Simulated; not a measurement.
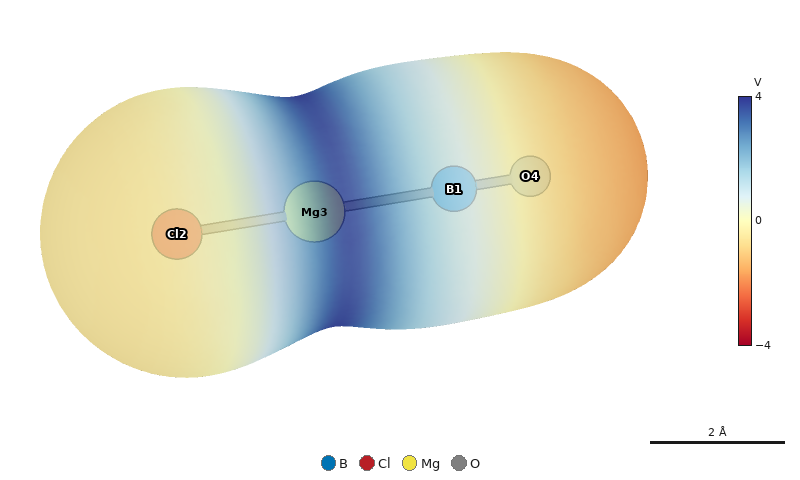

The picture shows: BClMgO. The molecular electrostatic potential painted on the density surface at 0.001 e/bohr³, seen at a tilt; the colour scale runs from red (negative) to blue (positive).

Geometry: PBE0-D4/def2-TZVP.

The calculation used isolated molecule in a Gaussian basis; Kohn-Sham density functional theory, functional PBE0.

Describe the electrostatic potential map.

Answer. The most negative region (about −1.7 V, or −39 kcal/mol for a unit charge) lies over O4, the most positive (about +3.8 V, or +88 kcal/mol for a unit charge) over Mg3. O4 is a likely acceptor of a hydrogen bond.

How polar is the molecule by this calculation?

Answer. Its dipole moment is 1.62 D.

The run behind this (4 atoms in its input) took 2.8 s of wall time on 2 threads of Arm Neoverse V1. The host was shared with other jobs. The program was a development build.
